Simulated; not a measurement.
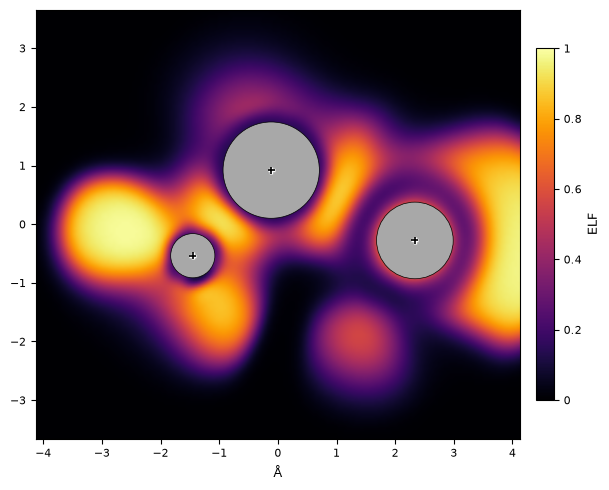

The ELF on a plane through atoms (crosses mark nuclei in the plane; grey discs cover the cores).

These are results of an electronic-structure code, isolated molecule in a Gaussian basis; Kohn-Sham density functional theory, functional PBE0, not measurements.

Candidates:
A. CH5FGeSn
B. C3HFNa (charge +1)
C. C2H4InLi

### Which system is this?

Candidate A: CH5FGeSn on the plane of atoms C1, Ge3 and Sn4, which holds C, Ge and Sn. C–Ge (1.98 Å): the ELF peaks at about 0.90 between the atoms (a shared electron pair). Sn–Ge (2.73 Å): the ELF peaks at about 0.85 between the atoms: localised, covalent bonding.

Run times: 3 timed runs behind this (inputs of 6 to 9 atoms) took 5.1 to 11 s of wall time each, on 2 threads of Arm Neoverse V1. The hosts were shared with other jobs. The program was a development build.
